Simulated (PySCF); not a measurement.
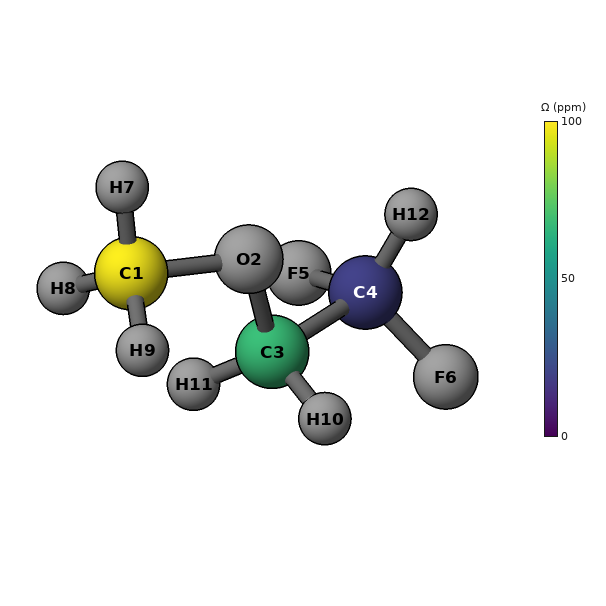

The C atoms are coloured by the span of their shielding tensor. Geometry: a frame of a GFN2-xTB molecular-dynamics simulation, not a minimum. Level of theory: GIAO PBE0/pcSseg-1 NMR shielding, non-relativistic, gas phase (PySCF 2.14.0). Principal shieldings σ11 ≤ σ22 ≤ σ33, span Ω = σ33 − σ11, skew κ = 3(σiso − σ22)/Ω.

Question: Which C atom has the most anisotropic shielding?

Answer: C1, with a span of 98 ppm.

Give the shielding tensors of the C atoms.

| atom | σ11 | σ22 | σ33 | σiso | Ω | κ |
| --- | --- | --- | --- | --- | --- | --- |
| C1 | 81.8 | 96.7 | 180.2 | 119.6 | 98.4 | 0.70 |
| C3 | 64.0 | 80.6 | 131.6 | 92.1 | 67.6 | 0.51 |
| C4 | 47.9 | 65.1 | 67.4 | 60.1 | 19.5 | −0.76 |

Shieldings and span in ppm.

The PBE0/pcSseg-1 NMR shielding run behind this (12 atoms in its input) took 15 s of wall time on one thread of Arm Neoverse N1, with a peak memory of 0.65 GiB. The host was shared with other jobs, which can slow a run.
